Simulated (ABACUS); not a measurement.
## Band-structure run of NaTb₂Sc₂FeO₉ (part 1 of 3)

System: NaTb₂Sc₂FeO₉ (P1, 15 atoms in the cell).
Method: Kohn-Sham DFT of a periodic cell, PBE, PseudoDojo NC SR 0.4.1 PBE standard, lanthanides 3+ (f in core), spin-polarised (ABACUS 3.10.1).

The structure was built on a prototype by a generator; it need not be a known phase. It belongs to a series of runs on one base structure; here: bands on the converged density.

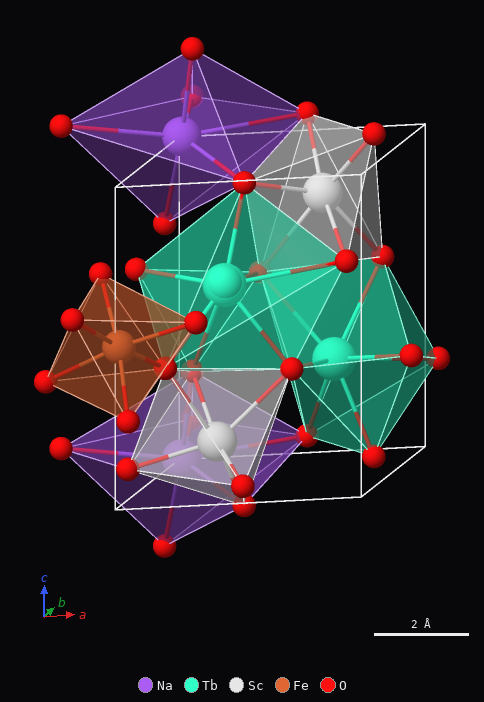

**Figure 1.** The structure (polyhedral view of the cell of the calculation, seen slightly off an axis; polyhedra are completed across the faces of the cell). An atom can appear more than once, as a periodic image.

### Input file
```
INPUT_PARAMETERS
suffix              NaTb2Sc2FeO9
calculation         nscf
basis_type          lcao
pseudo_dir          ./
orbital_dir         ./
symmetry            -1
dft_functional      pbe
ecutwfc             100.0
pseudo_rcut         10
nspin               2
nbands              83
ks_solver           genelpa
smearing_method     fd
smearing_sigma      0.00367493
scf_thr             1e-07
scf_nmax            100
mixing_type         broyden
mixing_beta         0.4
init_chg            file
out_band            1
```

### File STRU
```
ATOMIC_SPECIES
Na 22.9898 Na.upf
Tb 158.9254 Tb.upf
Sc 44.9559 Sc.upf
Fe 55.8450 Fe.upf
O 15.9990 O.upf

NUMERICAL_ORBITAL
Na_confined-atom_9au_3s2p1d.orb
Tb_confined-atom_8au_3s2p2d1f.orb
Sc_confined-atom_8au_3s2p2d1f.orb
Fe_confined-atom_7au_3s2p2d1f.orb
O_confined-atom_6au_2s2p1d.orb

LATTICE_CONSTANT
1.8897261246

LATTICE_VECTORS
5.4260100000 0.0004400000 -0.0003700000
2.6343900000 4.7512900000 -0.0002000000
0.0035800000 0.0114800000 7.0380000000

ATOMIC_POSITIONS
Direct

Na
0.0
1
0.0135800000 0.9850200000 0.0032100000 1 1 1 mag 0

Tb
0.0
2
0.7144200000 0.6745200000 0.3337100000 1 1 1 mag 0
0.3409200000 0.3984000000 0.6211600000 1 1 1 mag 0

Sc
0.0
2
0.6738800000 0.6494700000 0.8548700000 1 1 1 mag 0
0.3257600000 0.3414200000 0.1457500000 1 1 1 mag 0

Fe
0.0
1
0.0112300000 0.0183400000 0.5015500000 1 1 1 mag 3

O
0.0
9
0.8850500000 0.7730100000 0.6290300000 1 1 1 mag 0
0.1418200000 0.2375600000 0.3959000000 1 1 1 mag 0
0.1208000000 0.7389400000 0.3093300000 1 1 1 mag 0
0.3807300000 0.7965100000 0.5971900000 1 1 1 mag 0
0.6539400000 0.2432800000 0.3727200000 1 1 1 mag 0
0.5338100000 0.9444700000 0.0607400000 1 1 1 mag 0
0.9397600000 0.4297700000 0.0607800000 1 1 1 mag 0
0.3898800000 0.5168300000 0.9172200000 1 1 1 mag 0
0.8744100000 0.2524600000 0.6968500000 1 1 1 mag 0
```

### File KPT
```
K_POINTS
11
Line
0.50000000 0.00000000 0.00000000 6 // X
0.00000000 0.00000000 0.00000000 6 // G
0.00000000 0.00000000 -0.50000000 1 // Y
0.50000000 0.00000000 -0.50000000 6 // L
0.00000000 0.00000000 0.00000000 6 // G
0.00000000 0.50000000 0.50000000 1 // Z
0.50000000 0.50000000 0.50000000 6 // N
0.00000000 0.00000000 0.00000000 6 // G
0.00000000 0.50000000 0.00000000 1 // M
0.50000000 0.50000000 0.00000000 6 // R
0.00000000 0.00000000 0.00000000 1 // G
```

Launched with:
```bash
OMP_NUM_THREADS=1 mpirun -np 8 abacus > log
```

### The program's output
```
ABACUS v3.10.1

               Atomic-orbital Based Ab-initio Computation at UStc

 ------------------------------------------------------------------------------------

 READING GENERAL INFORMATION
                           global_out_dir = OUT.NaTb2Sc2FeO9/
                           global_in_card = INPUT
                               pseudo_dir = ./
                              orbital_dir = ./
                                    DSIZE = 8
                                    GSIZE = 1

 READING UNITCELL INFORMATION
                                    ntype = 5
                  lattice constant (Bohr) = 1.88973
              lattice constant (Angstrom) = 1

 READING ATOM TYPE 1
                               atom label = Na
                      L=0, number of zeta = 3
                      L=1, number of zeta = 2
                      L=2, number of zeta = 1
             number of atom for this type = 1
               magnetization of element 1 = 0

 READING ATOM TYPE 2
                               atom label = Tb
                      L=0, number of zeta = 3
                      L=1, number of zeta = 2
                      L=2, number of zeta = 2
                      L=3, number of zeta = 1
             number of atom for this type = 2
               magnetization of element 2 = 0

 READING ATOM TYPE 3
                               atom label = Sc
                      L=0, number of zeta = 3
                      L=1, number of zeta = 2
                      L=2, number of zeta = 2
                      L=3, number of zeta = 1
             number of atom for this type = 2
               magnetization of element 3 = 0

 READING ATOM TYPE 4
                               atom label = Fe
                      L=0, number of zeta = 3
                      L=1, number of zeta = 2
                      L=2, number of zeta = 2
                      L=3, number of zeta = 1
             number of atom for this type = 1
               magnetization of element 4 = 3

 READING ATOM TYPE 5
                               atom label = O
                      L=0, number of zeta = 2
                      L=1, number of zeta = 2
                      L=2, number of zeta = 1
             number of atom for this type = 9
               magnetization of element 5 = 0

                        TOTAL ATOM NUMBER = 15
DIRECT COORDINATES
    atom                   x                   y                   z     mag                  vx                  vy                  vz
taud_Na1            0.0135800000        0.9850200000        0.0032100000  0.0000        0.0000000000        0.0000000000        0.0000000000
taud_Tb1            0.7144200000        0.6745200000        0.3337100000  0.0000        0.0000000000        0.0000000000        0.0000000000
taud_Tb2            0.3409200000        0.3984000000        0.6211600000  0.0000        0.0000000000        0.0000000000        0.0000000000
taud_Sc1            0.6738800000        0.6494700000        0.8548700000  0.0000        0.0000000000        0.0000000000        0.0000000000
taud_Sc2            0.3257600000        0.3414200000        0.1457500000  0.0000        0.0000000000        0.0000000000        0.0000000000
taud_Fe1            0.0112300000        0.0183400000        0.5015500000  3.0000        0.0000000000        0.0000000000        0.0000000000
taud_O1            0.8850500000        0.7730100000        0.6290300000  0.0000        0.0000000000        0.0000000000        0.0000000000
taud_O2            0.1418200000        0.2375600000        0.3959000000  0.0000        0.0000000000        0.0000000000        0.0000000000
taud_O3            0.1208000000        0.7389400000        0.3093300000  0.0000        0.0000000000        0.0000000000        0.0000000000
taud_O4            0.3807300000        0.7965100000        0.5971900000  0.0000        0.0000000000        0.0000000000        0.0000000000
taud_O5            0.6539400000        0.2432800000        0.3727200000  0.0000        0.0000000000        0.0000000000        0.0000000000
taud_O6            0.5338100000        0.9444700000        0.0607400000  0.0000        0.0000000000        0.0000000000        0.0000000000
taud_O7            0.9397600000        0.4297700000        0.0607800000  0.0000        0.0000000000        0.0000000000        0.0000000000
taud_O8            0.3898800000        0.5168300000        0.9172200000  0.0000        0.0000000000        0.0000000000        0.0000000000
taud_O9            0.8744100000        0.2524600000        0.6968500000  0.0000        0.0000000000        0.0000000000        0.0000000000

                          Volume (Bohr^3) = 1224.39
                             Volume (A^3) = 181.435

 Lattice vectors: (Cartesian coordinate: in unit of a_0)
             +5.42601            +0.00044            -0.00037
             +2.63439            +4.75129             -0.0002
             +0.00358            +0.01148              +7.038
 Reciprocal vectors: (Cartesian coordinate: in unit of 2 pi/a_0)
            +0.184306            -0.10219        +7.29361e-05
         -1.70913e-05           +0.210479        -0.000343312
         +9.68879e-06        +6.08909e-07           +0.142086
 The esolver type has been set to : ksdft_lcao

                PAO radial cut off (Bohr) = 10

 Read in pseudopotential file is Na.upf
                     pseudopotential type = NC
          exchange-correlation functional = PBE
                 nonlocal core correction = 0
                        valence electrons = 9
                                     lmax = 1
                           number of zeta = 3
                     number of projectors = 4
                           L of projector = 0
                           L of projector = 0
                           L of projector = 1
                           L of projector = 1
                PAO radial cut off (Bohr) = 10

 Read in pseudopotential file is Tb.upf
                     pseudopotential type = NC
          exchange-correlation functional = PBE
                 nonlocal core correction = 1
                        valence electrons = 11
                                     lmax = 3
                           number of zeta = 4
                     number of projectors = 7
                           L of projector = 0
                           L of projector = 0
                           L of projector = 1
                           L of projector = 1
                           L of projector = 2
                           L of projector = 2
                           L of projector = 3
                PAO radial cut off (Bohr) = 10

 Read in pseudopotential file is Sc.upf
                     pseudopotential type = NC
          exchange-correlation functional = PBE
                 nonlocal core correction = 1
                        valence electrons = 11
                                     lmax = 2
                           number of zeta = 4
                     number of projectors = 6
                           L of projector = 0
                           L of projector = 0
                           L of projector = 1
                           L of projector = 1
                           L of projector = 2
                           L of projector = 2
                PAO radial cut off (Bohr) = 10

 Read in pseudopotential file is Fe.upf
                     pseudopotential type = NC
          exchange-correlation functional = PBE
                 nonlocal core correction = 1
                        valence electrons = 16
                                     lmax = 2
                           number of zeta = 4
                     number of projectors = 6
                           L of projector = 0
                           L of projector = 0
                           L of projector = 1
                           L of projector = 1
                           L of projector = 2
                           L of projector = 2
                PAO radial cut off (Bohr) = 10

 Read in pseudopotential file is O.upf
                     pseudopotential type = NC
          exchange-correlation functional = PBE
                 nonlocal core correction = 1
                        valence electrons = 6
                                     lmax = 2
                           number of zeta = 2
                     number of projectors = 5
                           L of projector = 0
                           L of projector = 0
                           L of projector = 1
                           L of projector = 1
                           L of projector = 2
     initial pseudo atomic orbital number = 91
 The readin total magnetization is 3

 SETUP THE ELECTRONS NUMBER
            electron number of element Na = 9
      total electron number of element Na = 9
            electron number of element Tb = 11
      total electron number of element Tb = 22
            electron number of element Sc = 11
      total electron number of element Sc = 22
            electron number of element Fe = 16
      total electron number of element Fe = 16
             electron number of element O = 6
       total electron number of element O = 54
            AUTOSET number of electrons:  = 123
                           occupied bands = 62
                                   NLOCAL = 261
                                   NBANDS = 83
                                   NBANDS = 83
                                   NLOCAL = 261

%%%%%%%%%%%%%%%%%%%%%%%%%%%%%%%%%%%%%%%%%%%%%%%%%%%%%%%%%%%%%%%%%%%%%%%%%%%%%%%%%%%%%%%%%%%%%%%%%%%%%%%%%%
 Warning: the number of valence electrons in pseudopotential > 1 for Na: [Ne] 3s1
 Warning: the number of valence electrons in pseudopotential > 3 for Sc: [Ar] 3d1 4s2
 Warning: the number of valence electrons in pseudopotential > 8 for Fe: [Ar] 3d6 4s2
 Pseudopotentials with additional electrons can yield (more) accurate outcomes, but may be less efficient.
 If you're confident that your chosen pseudopotential is appropriate, you can safely ignore this warning.
%%%%%%%%%%%%%%%%%%%%%%%%%%%%%%%%%%%%%%%%%%%%%%%%%%%%%%%%%%%%%%%%%%%%%%%%%%%%%%%%%%%%%%%%%%%%%%%%%%%%%%%%%%

 SETUP THE PLANE WAVE BASIS
 energy cutoff for charge/potential (unit:Ry) = 400
            fft grid for charge/potential = [ 72, 72, 90 ]
                        fft grid division = [ 4, 4, 3 ]
        big fft grid for charge/potential = [ 18, 18, 30 ]
                                     nbxx = 1296
                                     nrxx = 62208

 SETUP PLANE WAVES FOR CHARGE/POTENTIAL
                    number of plane waves = 165463
                         number of sticks = 2939

 PARALLEL PW FOR CHARGE/POTENTIAL
     PROC   COLUMNS(POT)             PW
        1            367          20683
        2            367          20683
        3            367          20683
        4            367          20683
        5            368          20683
        6            367          20683
        7            368          20682
        8            368          20683
 --------------- sum -------------------
        8           2939         165463
                            number of |g| = 19245
                                  max |g| = 36.1803
                                  min |g| = 0.177646

----------- Double Check Mixing Parameters Begin ------------
mixing_type: broyden
mixing_beta: 0.4
mixing_gg0: 1
mixing_gg0_min: 0.1
mixing_beta_mag: 1.6
mixing_gg0_mag: 0
mixing_ndim: 8
----------- Double Check Mixing Parameters End ------------
```
